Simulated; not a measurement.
# Band structure of WSi₂N₄ monolayer

WSi₂N₄ monolayer, with a = 2.890 Å in the plane. These bands were taken from a PBE calculation by the program (a plane-wave cutoff of 420 eV and 18 × 18 × 1 k-points). Zero is the top of the valence band.

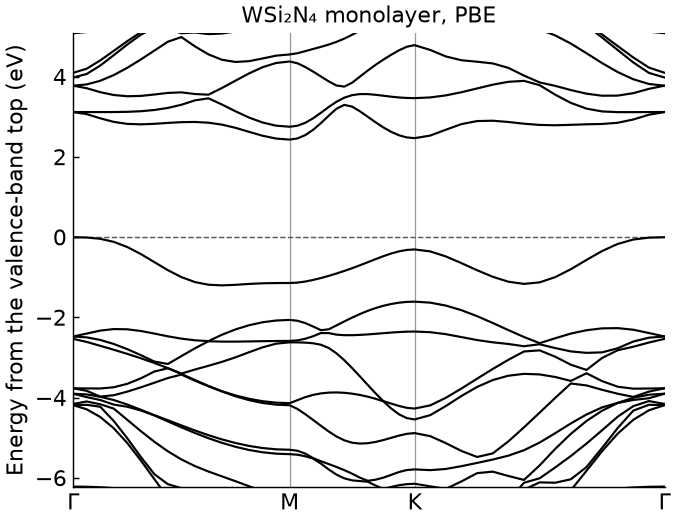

Along this path the valence-band top lies at Γ and the conduction-band bottom at M. The gap between them is 2.43 eV and indirect; the smallest vertical gap is 2.77 eV, at K. The uppermost valence band stands alone and spans 1.2 eV. Gaps from PBE tend to fall short of measured ones, often by a third or more. Spin–orbit coupling is left out.

| point | highest filled (eV) | lowest empty (eV) | difference (eV) |
| --- | --- | --- | --- |
| Γ | 0.00 | 3.12 | 3.12 |
| M | −1.14 | 2.43 | 3.57 |
| K | −0.31 | 2.47 | 2.77 |

Measured cost: 15 s on 4 threads of AMD EPYC 9R45 (Zen 5), shared host (SCF, bands and DOS, PBE-D3(BJ), Si2WN4, 7 atoms, k-mesh 18×18×1, cutoff 420 eV).
